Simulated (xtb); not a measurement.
# doublet CH3AgF3P+: levels of theory compared

We compute a comparison of 3 runs (GFN2-xTB, GFN0-xTB, GFN1-xTB) of doublet CH3AgF3P+. 

The results are computed with xtb 6.7.1.

17 further runs of the same task are left out: 17 set aside as unsound or not needed.

### Step 1. The structure to begin with

CH3AgF3P+: 9 atoms, total charge +1, spin state doublet. SMILES of the parent species: `[CH3][Ag]<-[P](F)(F)F`. The shape comes from GFN2-xTB, which is rough for such elements, and wasn't checked as a minimum. That shape belongs to the parent species and isn't relaxed for this state.

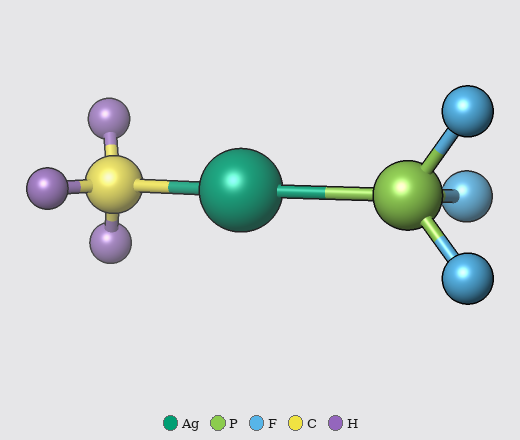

Viewed from a chosen angle; silver teal, phosphorus green, fluorine blue, carbon yellow, hydrogen purple.

### Step 2. Energy and forces at GFN2-xTB (run 1)

Contents of .CHRG:

```
1
```

Contents of .UHF:

```
1
```

Contents of coord:

```
$coord
      0.349863894713      0.567900494973     -0.542502575858  ag
      0.254187061023      0.404949411246      4.268003144251  p
     -1.254060050824      2.004167938733      6.315956037292  f
      2.387309910501     -0.532978356189      6.161017392334  f
     -1.443089355070     -2.040337296758      4.591580948571  f
     -0.014966630907     -0.010091137506     -4.598194990007  c
     -1.988010780368     -0.117654348519     -5.216343302633  h
      0.867970106302     -1.767234077228     -5.245218317818  h
      0.840814741891      1.491296268510     -5.734279438871  h
$end
```

On the command line:

```console
$ xtb coord --gfn 2 --grad > out.txt 2> xtb.err
```

Output:

```text
* xtb version 6.7.1
[...]
          :  # basis functions                  39          :
[...]
          :  # electrons                        43          :
[...]
          :  Hamiltonian                  GFN2-xTB          :
[...]
          :  net charge                          1          :
          :  unpaired electrons                  1          :
[...]
   *** convergence criteria satisfied after 13 iterations ***
[...]
         ::                     SUMMARY                     ::
         :::::::::::::::::::::::::::::::::::::::::::::::::::::
         :: total energy             -23.906676815879 Eh    ::
         :: gradient norm              0.051559667610 Eh/a0 ::
         :: HOMO-LUMO gap              4.927988831979 eV    ::
         ::.................................................::
         :: SCC energy               -23.985358578164 Eh    ::
         :: -> isotropic ES            0.157382433887 Eh    ::
         :: -> anisotropic ES         -0.009847730489 Eh    ::
         :: -> anisotropic XC         -0.008712589449 Eh    ::
         :: -> dispersion             -0.004731380072 Eh    ::
         :: repulsion energy           0.078681762285 Eh    ::
         :: add. restraining           0.000000000000 Eh    ::
         :: total charge               1.000000000152 e     ::
         :::::::::::::::::::::::::::::::::::::::::::::::::::::
[...]
        22        1.0000           -0.5989257             -16.2976 (HOMO)
        23                         -0.4178255             -11.3696 (LUMO)
[...]
          | TOTAL ENERGY              -23.906676815879 Eh   |
          | GRADIENT NORM               0.051559667610 Eh/α |
          | HOMO-LUMO GAP               4.927988831979 eV   |
           -------------------------------------------------
[...]
```

Standard error:

```text
normal termination of xtb
```

It took 0.043 s on 1 thread of Intel Xeon Platinum 8488C (Sapphire Rapids), shared host.

### Step 3. Energy and gradient at GFN0-xTB (run 2)

Contents of struc.xyz:

```xyz
9

Ag     0.185140     0.300520    -0.287080
P      0.134510     0.214290     2.258530
F     -0.663620     1.060560     3.342260
F      1.263310    -0.282040     3.260270
F     -0.763650    -1.079700     2.429760
C     -0.007920    -0.005340    -2.433260
H     -1.052010    -0.062260    -2.760370
H      0.459310    -0.935180    -2.775650
H      0.444940     0.789160    -3.034450
```

On the command line:

```console
$ xtb --gfn 0 -c 1 -u 1 --grad -- struc.xyz > out.txt 2> xtb.err
```

Output:

```text
* xtb version 6.7.1
[...]
          :  # basis functions                  42          :
[...]
          :  # electrons                        43          :
[...]
 Zeroth order Hamiltonian       ...        0 min,  0.000 sec ( 13.262%)
[...]
         ::                     SUMMARY                     ::
         :::::::::::::::::::::::::::::::::::::::::::::::::::::
         :: total energy             -20.426467661693 Eh    ::
         :: gradient norm              0.024045969000 Eh/a0 ::
         :: HOMO-LUMO gap              3.733664039352 eV    ::
         ::.................................................::
         :: H0 energy                -21.871131629986 Eh    ::
         :: repulsion energy           0.104445906521 Eh    ::
         :: electrostat energy         1.342117648941 Eh    ::
         :: -> Gsolv                   0.000000000000 Eh    ::
         ::    -> Gsasa                0.000000000000 Eh    ::
         ::    -> Gshift               0.000000000000 Eh    ::
         :: dispersion energy         -0.001899587169 Eh    ::
         :: short-range corr.         -0.000000000000 Eh    ::
         :: add. restraining           0.000000000000 Eh    ::
         :: total charge               1.000000000000 e     ::
         :::::::::::::::::::::::::::::::::::::::::::::::::::::
[...]
        22        1.0260           -0.3872995             -10.5390 (HOMO)
        23                         -0.2500898              -6.8053 (LUMO)
[...]
          | TOTAL ENERGY              -20.426467661693 Eh   |
          | GRADIENT NORM               0.024045969000 Eh/α |
          | HOMO-LUMO GAP               3.733664039352 eV   |
           -------------------------------------------------
[...]
```

Standard error:

```text
normal termination of xtb
```

Wall time 0.039 s (1 thread of Intel Xeon Platinum 8488C (Sapphire Rapids), shared host).

### Step 4. Energy and gradient at GFN1-xTB (run 3)

Contents of geom.xyz:

```xyz
9
start
Ag     0.18514     0.30052    -0.28708
P      0.13451     0.21429     2.25853
F     -0.66362     1.06056     3.34226
F      1.26331    -0.28204     3.26027
F     -0.76365    -1.07970     2.42976
C     -0.00792    -0.00534    -2.43326
H     -1.05201    -0.06226    -2.76037
H      0.45931    -0.93518    -2.77565
H      0.44494     0.78916    -3.03445
```

On the command line:

```console
$ xtb geom.xyz --grad -c 1 --uhf 1 --gfn 1 > out.txt 2> xtb.err
```

Output:

```text
* xtb version 6.7.1
[...]
          :  # basis functions                  42          :
[...]
          :  # electrons                        43          :
[...]
          :  Hamiltonian                  GFN1-xTB          :
[...]
          :  net charge                          1          :
          :  unpaired electrons                  1          :
[...]
   *** convergence criteria satisfied after 12 iterations ***
[...]
         ::                     SUMMARY                     ::
         :::::::::::::::::::::::::::::::::::::::::::::::::::::
         :: total energy             -25.225328629228 Eh    ::
         :: gradient norm              0.055989287202 Eh/a0 ::
         :: HOMO-LUMO gap              3.687383485207 eV    ::
         ::.................................................::
         :: SCC energy               -25.296511974896 Eh    ::
         :: -> electrostatic           0.189425888266 Eh    ::
         :: repulsion energy           0.073874242084 Eh    ::
         :: dispersion energy         -0.002690896416 Eh    ::
         :: halogen bond corr.         0.000000000000 Eh    ::
         :: add. restraining           0.000000000000 Eh    ::
         :: total charge               1.000000000000 e     ::
         :::::::::::::::::::::::::::::::::::::::::::::::::::::
[...]
        22        1.0000           -0.6395949             -17.4043 (HOMO)
        23                         -0.5040861             -13.7169 (LUMO)
[...]
          | TOTAL ENERGY              -25.225328629228 Eh   |
          | GRADIENT NORM               0.055989287202 Eh/α |
          | HOMO-LUMO GAP               3.687383485207 eV   |
           -------------------------------------------------
[...]
```

Standard error:

```text
normal termination of xtb
```

Run time: 0.043 s. Hardware: 1 thread of Intel Xeon Platinum 8488C (Sapphire Rapids), shared host.

### Step 5. The series

```csv
run,level,energy (Eh),HOMO energy (eV),LUMO energy (eV),dispersion energy (kJ/mol),wall time
1,GFN2-xTB,-23.906677,-16.30,-11.37,-12.42,0.043 s
2,GFN0-xTB,-20.426468,-10.54,-6.81,-4.99,0.039 s
3,GFN1-xTB,-25.225329,-17.40,-13.72,-7.06,0.043 s
```

### Step 6. Summary of results

```
                          quantity         value
               run 3: total energy  -25.22533 Eh
run 3: HOMO energy (partly filled)     -17.40 eV
                run 3: LUMO energy     -13.72 eV
          run 3: dispersion energy  -7.06 kJ/mol
   run 3: largest force on an atom    1.951 eV/Å
```

Force-field and semi-empirical energies have zeros of their own, so their totals don't compare. All runs together took 0.12 s, the longest 0.043 s.
